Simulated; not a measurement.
# Simulated STM of W(110)-(2x2)-Cs, longbridge site

Aim: Tersoff-Hamann images and vacuum spectra of W(110)-(2x2)-Cs, longbridge site.

Method: plane-wave DFT, PBE-D3(BJ), built-in PAW, in the first sound run; inputs show where later runs differ.

**1. The structure**

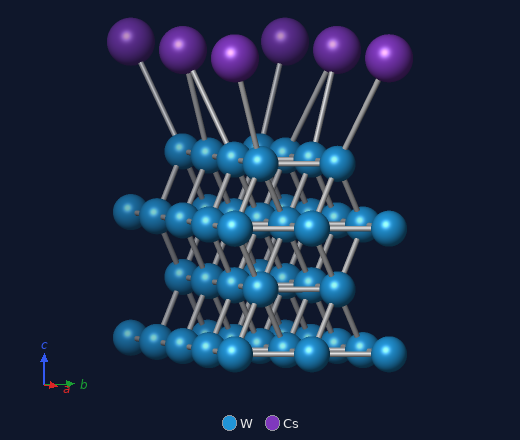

The cell as given, from the side, with the c axis up (tungsten blue, caesium purple). 2×1×1 cells are drawn. Some periodic images of atoms are drawn too.

The cell holds 17 atoms: 16 W and 1 Cs. Its edges and angles: a = 5.473 Å, b = 5.473 Å, c = 27.530 Å, α = 90.0°, β = 90.0°, γ = 70.5°. Vacuum lies along c.

**2. Relaxation**

The structure is relaxed first, because levels and dipoles at a surface follow the positions of the outer atoms.

The input, input.yaml:

```yaml
crystal:
  lattice:
    - [5.4732805519, 0.0, 0.0]
    - [1.8244268506, 5.1602583915, 0.0]
    - [0.0, 0.0, 27.5304526349]
  atoms:
    - { symbol: W, position: [0.0, 0.0, 0.3087490101] }
    - { symbol: W, position: [0.0, 0.5, 0.3087490101] }
    - { symbol: W, position: [0.5, 0.0, 0.3087490101] }
    - { symbol: W, position: [0.5, 0.5, 0.3087490101] }
    - { symbol: W, position: [0.25, 0.25, 0.3899121301] }
    - { symbol: W, position: [0.25, 0.75, 0.3899121301] }
    - { symbol: W, position: [0.75, 0.25, 0.3899121301] }
    - { symbol: W, position: [0.75, 0.75, 0.3899121301] }
    - { symbol: W, position: [0.0, 0.0, 0.47107525] }
    - { symbol: W, position: [0.0, 0.5, 0.47107525] }
    - { symbol: W, position: [0.5, 0.0, 0.47107525] }
    - { symbol: W, position: [0.5, 0.5, 0.47107525] }
    - { symbol: W, position: [0.25, 0.25, 0.5522383699] }
    - { symbol: W, position: [0.25, 0.75, 0.5522383699] }
    - { symbol: W, position: [0.75, 0.25, 0.5522383699] }
    - { symbol: W, position: [0.75, 0.75, 0.5522383699] }
    - { symbol: Cs, position: [0.0, 0.0, 0.6912509899] }
kpoints:
  mp_grid: { grid: [6, 6, 1] }
hamiltonian:
  xc: pbe
  dispersion: d3bj
scf:
  occupations: { method: fermi_dirac, width: 0.1 }
  convergence: { dr2_threshold: 1.0e-08 }
efield:
  axis: 3
  dipole_correction: true
  ramp_position: 0.97
  ramp_width: 0.06
relax:
  f_tol: 0.015
  max_steps: 90
  constraints: [{ sites: [0, 1, 2, 3, 4, 5, 6, 7] }]
output:
  write_potential: true
  write_density: true
  volumetric_format: npy
```

Command:

```console
$ dft run input.yaml --threads 4 --pin off --max-ram 12288MiB --backend cpu --events-out ev --progress --plain --runs-dir out
```

Numbers of over 12 decimals in the logs are rounded to 6 here.

What it wrote:

```text
Engine: dft, x86_64-unknown-linux-gnu
Pseudopotentials: kind: paw
Pseudopotential: W, paw, valence charge 14, recommended cutoff 420 eV (normal), W.paw
Pseudopotential: Cs, paw, valence charge 9, recommended cutoff 420 eV (normal), Cs.paw
Functional definition: PBE
  parameter kappa = 0.804
  parameter beta = 0.066725
  exchange = pbe_x(kappa = kappa, mu = beta*pi^2/3)
  correlation = pbe_c(beta = beta)
Crystal: 17 atoms, lattice volume = 777.557 Å³
Basis set: ecut = 420 eV, 15237 PW (Γ), exchange–correlation on 80×80×384 points (8 copies of the dense FFT grid, shifted against one another)
Bands: 140, of which v1, the nominal top of the filled ones, is band 117 counted from 1 (116 counted from 0)
Symmetry: 4 space group operations
Space group: Cmm2 (ITA 35), of the structure as read, at distance tolerance 9.2e-5 Å
k-points: 13 of 36
Non-local potential: W, projectors of the file, l = 0: 3, l = 1: 2, l = 2: 2, l = 3: 1
Non-local potential: Cs, projectors of the file, l = 0: 3, l = 1: 2, l = 2: 2, l = 3: 2
PAW form: soft (Blöchl's): semilocal exchange-correlation on the pseudo side does not see the compensation charge
PAW one-centre angular grid: W, 590 points (default); XC on 64 Gauss nodes
PAW one-centre angular grid: Cs, 194 points (default); XC on 64 Gauss nodes
Initial density: superposition of atomic densities (neutral atoms: chi_scale 0, normalization atom), corrected by the library's trained network
Initial wavefunctions: pseudopotential atomic-orbital guess
Functional: x = pbe(κ = 0.804, μ = 0.219515), c = pbe(β = 0.066725)
SCF iter   1: F=—  HF=-171826.332895 eV  |F-HF|=—  |Δ(HF+E_count)|=         —  Δρ=9.72e-3  dr2=1.60e1  ethr=1.77e-3  p=0.591 e·Å  D=1.37e-1 V/Å  ΔV_dip=-3.79 eV  dr2_dipole=1.00e1  V_vac-E_F(+/−)=1.45/5.24 eV  ⟨swp⟩=11.2  Hψ=9767  notcnv=0
efield: sawtooth ramp at fractional position 0.9700 (set: `efield.ramp_position`, or a place that a band, a saddle search or an elastic batch's reference lends), width 0.0600; the density the first Hamiltonian is built on has a dipole p = 0.591 e·Å; the dipole correction subtracts the counter field D = 1.37e-1 V/Å, which shifts the + side's vacuum level by -3.79 eV against the − side's; the planar-averaged density in the ramp window peaks in size at 2.3e-5 e/Å³
preconditioner: auto → LDOS  [metal: Δε(μ)=0.021 eV  Ē_g=4.856 eV  σ=0.100 eV  W_gap=0.05  n_scr=134 (ndim 8)  ℏωp=13.5 eV  f_vac=0.546  D(μ)=14.45/eV (n_scr^D=90)  β→1.0]
SCF iter   2: F=—  HF=-171825.952144 eV  |F-HF|=—  |Δ(HF+E_count)|=   3.81e-1  Δρ=4.21e-3  dr2=1.13e0  ethr=1.77e-3  p=0.493 e·Å  D=1.15e-1 V/Å  ΔV_dip=-3.16 eV  dr2_dipole=2.49e-3  V_vac-E_F(+/−)=1.76/4.92 eV  ⟨swp⟩=3.7  Hψ=2832  notcnv=0
SCF iter   3: F=—  HF=-171825.897425 eV  |F-HF|=—  |Δ(HF+E_count)|=   5.47e-2  Δρ=1.21e-3  dr2=5.67e-2  ethr=4.83e-4  p=0.477 e·Å  D=1.11e-1 V/Å  ΔV_dip=-3.06 eV  dr2_dipole=6.82e-3  V_vac-E_F(+/−)=1.85/4.91 eV  ⟨swp⟩=2.5  Hψ=2702  notcnv=0
SCF iter   4: F=—  HF=-171825.892414 eV  |F-HF|=—  |Δ(HF+E_count)|=   5.01e-3  Δρ=2.98e-4  dr2=4.41e-3  ethr=2.43e-5  p=0.474 e·Å  D=1.10e-1 V/Å  ΔV_dip=-3.04 eV  dr2_dipole=8.55e-4  V_vac-E_F(+/−)=1.88/4.91 eV  ⟨swp⟩=3.3  Hψ=3309  notcnv=0
SCF iter   5: F=—  HF=-171825.892032 eV  |F-HF|=—  |Δ(HF+E_count)|=   3.82e-4  Δρ=8.31e-5  dr2=8.03e-4  ethr=1.89e-6  p=0.470 e·Å  D=1.09e-1 V/Å  ΔV_dip=-3.01 eV  dr2_dipole=2.83e-4  V_vac-E_F(+/−)=1.89/4.91 eV  ⟨swp⟩=2.5  Hψ=2660  notcnv=0
SCF iter   6: F=—  HF=-171825.892091 eV  |F-HF|=—  |Δ(HF+E_count)|=   5.91e-5  Δρ=3.05e-5  dr2=8.54e-5  ethr=3.44e-7  p=0.467 e·Å  D=1.09e-1 V/Å  ΔV_dip=-2.99 eV  dr2_dipole=3.86e-5  V_vac-E_F(+/−)=1.91/4.90 eV  ⟨swp⟩=2.2  Hψ=2589  notcnv=0
SCF iter   7: F=—  HF=-171825.892015 eV  |F-HF|=—  |Δ(HF+E_count)|=   7.61e-5  Δρ=1.68e-5  dr2=2.10e-5  ethr=3.66e-8  p=0.464 e·Å  D=1.08e-1 V/Å  ΔV_dip=-2.97 eV  dr2_dipole=5.53e-6  V_vac-E_F(+/−)=1.93/4.90 eV  ⟨swp⟩=2.7  Hψ=2599  notcnv=0
SCF iter   8: F=—  HF=-171825.892024 eV  |F-HF|=—  |Δ(HF+E_count)|=   9.47e-6  Δρ=9.60e-6  dr2=5.21e-6  ethr=9.02e-9  p=0.462 e·Å  D=1.08e-1 V/Å  ΔV_dip=-2.96 eV  dr2_dipole=1.61e-6  V_vac-E_F(+/−)=1.94/4.90 eV  ⟨swp⟩=3.2  Hψ=2669  notcnv=0
SCF iter   9: F=—  HF=-171825.892809 eV  |F-HF|=—  |Δ(HF+E_count)|=   7.85e-4  Δρ=4.29e-6  dr2=1.06e-6  ethr=2.24e-9  p=0.462 e·Å  D=1.07e-1 V/Å  ΔV_dip=-2.96 eV  dr2_dipole=5.62e-7  V_vac-E_F(+/−)=1.95/4.90 eV  ⟨swp⟩=2.6  Hψ=2585  notcnv=0
SCF iter  10: F=—  HF=-171825.892810 eV  |F-HF|=—  |Δ(HF+E_count)|=   9.11e-8  Δρ=2.52e-6  dr2=1.82e-7  ethr=4.53e-10  p=0.462 e·Å  D=1.07e-1 V/Å  ΔV_dip=-2.96 eV  dr2_dipole=1.63e-11  V_vac-E_F(+/−)=1.95/4.90 eV  ⟨swp⟩=2.9  Hψ=2890  notcnv=0
SCF iter  11: F=-171825.892810 eV  HF=-171825.892810 eV  |F-HF|=5.27e-9  |Δ(HF+E_count)|=   6.23e-9  Δρ=6.27e-7  dr2=9.90e-9  ethr=4.29e-12  p=0.462 e·Å  D=1.07e-1 V/Å  ΔV_dip=-2.96 eV  dr2_dipole=2.60e-10  V_vac-E_F(+/−)=1.95/4.90 eV  ⟨swp⟩=10.5  Hψ=15222  notcnv=0
WARN: efield: at this solve's end the planar-averaged density reaches 1.64e-5 e/Å³ inside the ramp window [0.9337, 0.0663] (bound 1e-5 e/Å³); the window's nearer edge stands 6.67 Å from this solve's nearest atom along the axis. Its work functions, free energy, forces, stress, dipole, levels and responses can be off, and this figure does not tell by how much. A short vacuum, a low `basis.ecutwfc` or `basis.ecutrho_ratio` and negative occupations (`scf.occupations.method`) can put density there. See the manual's quickstart, § The vacuum guard
SCF 1 converged in 11 iterations: F = -171825.892810 eV  dr2 = 9.90e-9
  greatest PAW one-centre occupation: 1.000 electrons in one spin orbital (limit 2), on the W atom at site 14 (counted from 0), in its partial waves of l = 0
relax step   1: F+E_penalty+E_count = -171825.89280951 eV  Δ(F+E_penalty+E_count) = +0.000e0 eV  max|allowed force component| = 5.983e-1 eV/Å  Δτ_max = 0.0000 Å  (11 SCF iters, accepted)
Initial density: handed on by an earlier stage of this run
Initial wavefunctions: those handed on with the density
iter 1 solved again at ethr=4.69e-4 eV; its pass at ethr=3.10e-3 eV (dr2=1.09e0 eV) is discarded
SCF iter   1: F=—  HF=-171825.942212 eV  |F-HF|=—  |Δ(HF+E_count)|=         —  Δρ=5.94e-3  dr2=1.13e0  ethr=4.69e-4  p=0.462 e·Å  D=1.07e-1 V/Å  ΔV_dip=-2.96 eV  dr2_dipole=1.16e-3  V_vac-E_F(+/−)=1.96/4.92 eV  ⟨swp⟩=1.9  Hψ=6694  notcnv=0
[...]
relax step   6: F+E_penalty+E_count = -171826.13126414 eV  Δ(F+E_penalty+E_count) = -4.404e-2 eV  max|allowed force component| = 6.551e-2 eV/Å  Δτ_max = 0.1952 Å  (10 SCF iters, accepted)
[...]
relax step   7: F+E_penalty+E_count = -171826.13299865 eV  Δ(F+E_penalty+E_count) = -1.735e-3 eV  max|allowed force component| = 4.041e-2 eV/Å  Δτ_max = 0.0552 Å  (8 SCF iters, accepted)
SCF iter   1: F=—  HF=-171826.132888 eV  |F-HF|=—  |Δ(HF+E_count)|=         —  Δρ=2.43e-4  dr2=8.36e-4  ethr=2.82e-6  p=0.522 e·Å  D=1.21e-1 V/Å  ΔV_dip=-3.34 eV  dr2_dipole=1.91e-4  V_vac-E_F(+/−)=1.56/4.90 eV  ⟨swp⟩=3.0  Hψ=3254  notcnv=0
efield: sawtooth ramp at fractional position 0.9700 (set: `efield.ramp_position`, or a place that a band, a saddle search or an elastic batch's reference lends), width 0.0600; the density the first Hamiltonian is built on has a dipole p = 0.522 e·Å; the dipole correction subtracts the counter field D = 1.21e-1 V/Å, which shifts the + side's vacuum level by -3.34 eV against the − side's; the planar-averaged density in the ramp window peaks in size at 6.1e-6 e/Å³
preconditioner: auto → LDOS  [metal: Δε(μ)=0.017 eV  Ē_g=4.872 eV  σ=0.100 eV  W_gap=0.04  n_scr=134 (ndim 8)  ℏωp=13.5 eV  f_vac=0.551  D(μ)=12.82/eV (n_scr^D=76)  β→1.0]
SCF iter   2: F=—  HF=-171826.132855 eV  |F-HF|=—  |Δ(HF+E_count)|=   3.31e-5  Δρ=1.14e-4  dr2=2.50e-4  ethr=3.59e-7  p=0.522 e·Å  D=1.21e-1 V/Å  ΔV_dip=-3.34 eV  dr2_dipole=1.91e-5  V_vac-E_F(+/−)=1.56/4.90 eV  ⟨swp⟩=2.1  Hψ=2862  notcnv=0
SCF iter   3: F=—  HF=-171826.132838 eV  |F-HF|=—  |Δ(HF+E_count)|=   1.63e-5  Δρ=5.42e-5  dr2=5.39e-5  ethr=1.07e-7  p=0.521 e·Å  D=1.21e-1 V/Å  ΔV_dip=-3.34 eV  dr2_dipole=2.58e-7  V_vac-E_F(+/−)=1.56/4.90 eV  ⟨swp⟩=2.8  Hψ=2831  notcnv=0
SCF iter   4: F=—  HF=-171826.132791 eV  |F-HF|=—  |Δ(HF+E_count)|=   4.76e-5  Δρ=7.20e-6  dr2=9.63e-7  ethr=2.31e-8  p=0.521 e·Å  D=1.21e-1 V/Å  ΔV_dip=-3.34 eV  dr2_dipole=1.50e-7  V_vac-E_F(+/−)=1.56/4.90 eV  ⟨swp⟩=2.9  Hψ=2788  notcnv=0
SCF iter   5: F=—  HF=-171826.133578 eV  |F-HF|=—  |Δ(HF+E_count)|=   7.88e-4  Δρ=4.24e-6  dr2=3.36e-7  ethr=4.13e-10  p=0.521 e·Å  D=1.21e-1 V/Å  ΔV_dip=-3.34 eV  dr2_dipole=2.83e-8  V_vac-E_F(+/−)=1.56/4.90 eV  ⟨swp⟩=3.2  Hψ=3489  notcnv=0
SCF iter   6: F=—  HF=-171826.133578 eV  |F-HF|=—  |Δ(HF+E_count)|=   1.34e-9  Δρ=1.27e-6  dr2=2.60e-8  ethr=1.44e-10  p=0.521 e·Å  D=1.21e-1 V/Å  ΔV_dip=-3.34 eV  dr2_dipole=2.32e-11  V_vac-E_F(+/−)=1.56/4.90 eV  ⟨swp⟩=2.5  Hψ=2969  notcnv=0
SCF iter   7: F=-171826.133578 eV  HF=-171826.133578 eV  |F-HF|=1.72e-9  |Δ(HF+E_count)|=   1.72e-9  Δρ=3.67e-7  dr2=2.05e-9  ethr=4.29e-12  p=0.521 e·Å  D=1.21e-1 V/Å  ΔV_dip=-3.34 eV  dr2_dipole=5.87e-10  V_vac-E_F(+/−)=1.56/4.90 eV  ⟨swp⟩=11.2  Hψ=13497  notcnv=0
SCF 8 converged in 7 iterations: F = -171826.133578 eV  dr2 = 2.05e-9
relax step   8: F+E_penalty+E_count = -171826.13357848 eV  Δ(F+E_penalty+E_count) = -5.798e-4 eV  max|allowed force component| = 2.137e-3 eV/Å  Δτ_max = 0.0128 Å  (7 SCF iters, accepted)
NSCF: frozen V_eff on 13 k-points
the band table was solved once a step of the walk had ended and its energy, with any forces and stress, was formed, with the checks that follow a solve (8121 applications of the Hamiltonian). They found nothing against the state; the energy, forces and stress were not computed again (output.eigenvalues in the input reference)
WARN: The output density's exchange-correlation potential varies sharply where the density is thin. Do not read a vacuum level from v_tot or v_xc, or from such a field of the output density. On a cell that repeats whose density bears no net charge and no dipole along the vacuum's axis use v_es (v_loc + v_h of the components); under efield.dipole_correction with no amplitude use v_es + v_field, which holds any externa [...]
SCF converged after 7 iterations
Free energy (F): -171826.133578 eV
Harris-Foulkes:  -171826.133578 eV  (|F-HF|=1.72e-9)
Internal energy: -171825.719053 eV  (E = F + TS)
E sigma→0 (E₀):  -171825.926316 eV
Entropy (-TS):   -0.414526 eV (-24.384 meV/atom)
Fermi energy:    5.957393 eV
Dipole field:    D = 0.121297 V/Å  (p = 0.521220 e·Å, saw-weighted, corrected)
Work function:   Φ+ = 1.5630 eV   Φ− = 4.9025 eV
Levels:          The Fermi level and band energies are counted from a zero that moves with the ramp; work functions are not
--- Per-component energies (eV) ---
  E_band       = -5046.630715
  E_kinetic    = 7317.168572
  E_local      = -352516.472391  (includes V_loc(G=0)·N_el)
  E_nonlocal   = 48.089635
  E_hartree    = 173002.060544
  E_xc         = -4429.899943
  E_vxc        = -3926.773341  (∫ρ·V_xc dr)
  E_paw        = -142066.753541  (= ΣΔE_a)
  E_vpaw       = -2019.896073  (= ΣTr[D̂ρ^β])
  E_aug_tail   = -0.000941  (compensation charges beyond the density's cutoff)
  E_efield     = 0.031611  (sawtooth field / dipole correction)
  E_vefield    = 47.150713  (∫n·V_field dr)
  E_ewald      = 146828.439575
  E_disp       = -8.382174  (pairwise vdW)
  E_smearing   = -0.414526  (= −TS)
  E_closure    = 0.000000  (closes the sum)
  Σ components = -171826.133578   (vs F -171826.133578, Δ=0.00e0)
--- Forces (eV/Å), atoms counted from 1 ---
  atom   1  W     -0.00000000     0.00000000     0.50821814
  atom   2  W     -0.00000000     0.00000000     0.49082899
  atom   3  W     -0.00000000     0.00000000     0.49082899
  atom   4  W     -0.00000000     0.00000000     0.50633889
  atom   5  W      0.00116188     0.00082158    -0.47993775
  atom   6  W     -0.01415108     0.02001265    -0.51888926
  atom   7  W      0.01415108    -0.02001265    -0.51888926
  atom   8  W     -0.00116188    -0.00082158    -0.47993775
  atom   9  W      0.00000000     0.00000000    -0.00097104
  atom  10  W      0.00000000     0.00000000     0.00082422
  atom  11  W     -0.00000000     0.00000000     0.00082422
  atom  12  W      0.00000000     0.00000000    -0.00213683
  atom  13  W      0.00071922     0.00050857    -0.00007629
  atom  14  W     -0.00069785     0.00098691     0.00103804
  atom  15  W      0.00069785    -0.00098691     0.00103804
  atom  16  W     -0.00071922    -0.00050857    -0.00007629
  atom  17  Cs    -0.00000000    -0.00000000     0.00091619
  max |Σ_I F_I| component: 5.87e-5 eV/Å
--- Band table (eV; the first three rows and the last of 13) ---
  k-point 0: bands = [... 113 lower, 6.4878, 6.5211, 6.6081, 6.6441, 6.6733, 6.8087, 7.0350, 7.0770, ... 19 higher]
  k-point 1: bands = [... 113 lower, 5.9668, 6.1481, 6.2268, 6.3552, 6.4379, 6.9881, 7.0359, 7.1285, ... 19 higher]
  k-point 2: bands = [... 113 lower, 5.5046, 5.5407, 5.8657, 5.9172, 6.1778, 6.3990, 6.5571, 6.6559, ... 19 higher]
  k-point 12: bands = [... 113 lower, 5.1608, 5.1965, 5.2388, 5.3726, 5.3780, 5.5793, 5.5911, 6.0448, ... 19 higher]
--- Relaxed structure (8 steps of the walk, 7 accepted, 0 SCFs on fresh bases) ---
  F+E_penalty+E_count = -171826.13357848 eV   max|allowed force component| = 2.137e-3 eV/Å
  atoms:
    - { symbol: W, position: [0.0, 0.0, 0.308749] }
    - { symbol: W, position: [-2.7755575615628914e-17, 0.5, 0.308749] }
    - { symbol: W, position: [0.5, 0.0, 0.308749] }
    - { symbol: W, position: [0.5, 0.5, 0.308749] }
    - { symbol: W, position: [0.25, 0.25, 0.389912] }
    - { symbol: W, position: [0.250000, 0.750000, 0.389912] }
    - { symbol: W, position: [0.750000, 0.250000, 0.389912] }
    - { symbol: W, position: [0.750000, 0.750000, 0.389912] }
    - { symbol: W, position: [0, 0, 0.471327] }
    - { symbol: W, position: [-2.7755575615628914e-17, 0.5, 0.471288] }
    - { symbol: W, position: [0.5, 0.0, 0.471288] }
    - { symbol: W, position: [0.5, 0.5, 0.471335] }
    - { symbol: W, position: [0.249218, 0.249218, 0.551151] }
    - { symbol: W, position: [0.252150, 0.747850, 0.550561] }
    - { symbol: W, position: [0.747850, 0.252150, 0.550561] }
    - { symbol: W, position: [0.750782, 0.750782, 0.551151] }
    - { symbol: Cs, position: [5.8425323862484544e-18, 0, 0.670326] }
```

Elapsed: 2.7 min, on 4 threads of Intel Xeon 6975P-C (Granite Rapids), shared host; peak memory 2.7 GiB.

Step by step:

```
step  energy less that of the first step (eV)  largest force component (eV/Å)
   1                                   0.0000                          0.5983
   2                                   0.0646                          1.1159
   3                                  -0.0798                          0.5577
   4                                  -0.1302                          0.5032
   5                                  -0.1944                          0.3582
   6                                  -0.2385                          0.0655
   7                                  -0.2402                          0.0404
   8                                  -0.2408                          0.0021
```

Relaxation step 2 was tried and not accepted.

Forces are held to the 4 operations that the run works with; a distortion that breaks them can't arise in this run.

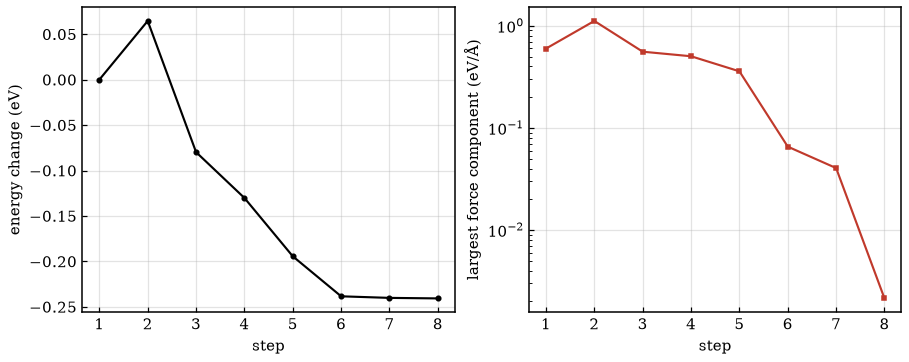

Energy and largest force along the relaxation.

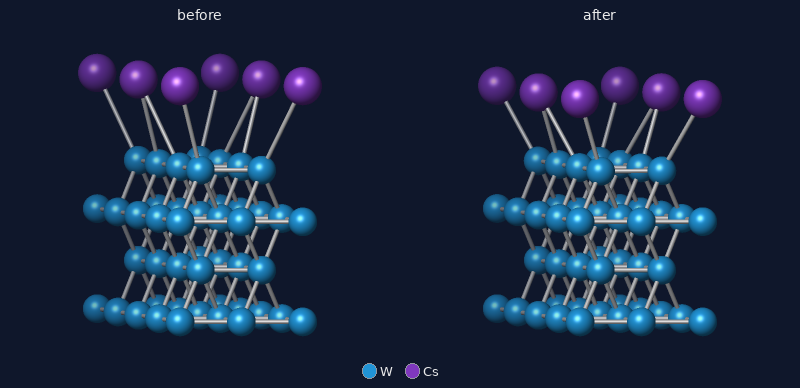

Before and after, at one scale.

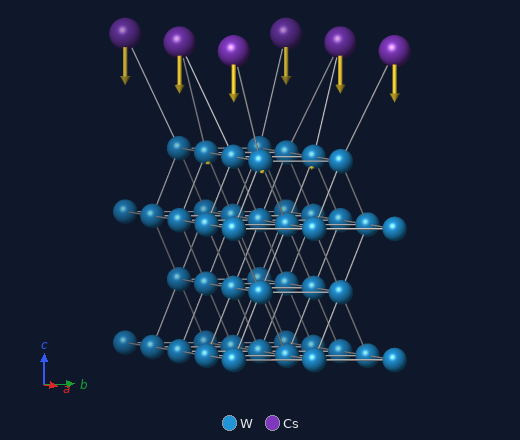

Displacements in the relaxation, exaggerated; the longest in the cell stands for 0.58 Å. 2×1×1 cells are drawn. Some periodic images of atoms are drawn too.

The atoms that moved most (Å):

```
atom      dx      dy      dz  length
Cs17   0.000   0.000  -0.576   0.576
 W15  -0.008   0.011  -0.046   0.048
 W14   0.008  -0.011  -0.046   0.048
 W16   0.006   0.004  -0.030   0.031
 W13  -0.006  -0.004  -0.030   0.031
 W12   0.000   0.000   0.007   0.007
  W9   0.000   0.000   0.007   0.007
 W10   0.000   0.000   0.006   0.006
```

The relaxed structure:

```cif
data_structure
_symmetry_space_group_name_H-M 'P 1'
_symmetry_Int_Tables_number 1
_cell_length_a 5.4733
_cell_length_b 5.4733
_cell_length_c 27.5305
_cell_angle_alpha 90.000
_cell_angle_beta 90.000
_cell_angle_gamma 70.529
_cell_volume 777.56
loop_
_atom_site_label
_atom_site_type_symbol
_atom_site_fract_x
_atom_site_fract_y
_atom_site_fract_z
_atom_site_occupancy
W1 W 0.00000 0.00000 0.30875 1
W2 W 0.00000 0.50000 0.30875 1
W3 W 0.50000 0.00000 0.30875 1
W4 W 0.50000 0.50000 0.30875 1
W5 W 0.25000 0.25000 0.38991 1
W6 W 0.25000 0.75000 0.38991 1
W7 W 0.75000 0.25000 0.38991 1
W8 W 0.75000 0.75000 0.38991 1
W9 W 0.00000 0.00000 0.47133 1
W10 W 0.00000 0.50000 0.47129 1
W11 W 0.50000 0.00000 0.47129 1
W12 W 0.50000 0.50000 0.47134 1
W13 W 0.24922 0.24922 0.55115 1
W14 W 0.25215 0.74785 0.55056 1
W15 W 0.74785 0.25215 0.55056 1
W16 W 0.75078 0.75078 0.55115 1
Cs17 Cs 0.00000 0.00000 0.67033 1
```

This step gave:

- energy at zero smearing: -171825.9263 eV
- work function, upper face: 1.563 eV
- work function, lower face: 4.903 eV
- dipole along the normal: 0.5212 e·Å
- step between the vacuum levels: -3.340 eV

The relaxation took 8 steps and lowered the energy by 0.24 eV; the largest force on the free atoms ends at 0.0021 eV/Å.

The work function of the upper face is 1.56 eV.

(Continued in part 2 of 3.)

[Logs are printed without paths, hosts, clocks, repeated set-up lines and the standing remarks that a program may print on its own settings, such as how far it seeks lower states.]

[Hosts, paths, dates, database ids (printed as entryN), source tags and the programs' standing remarks are cut or masked in the printed files.]
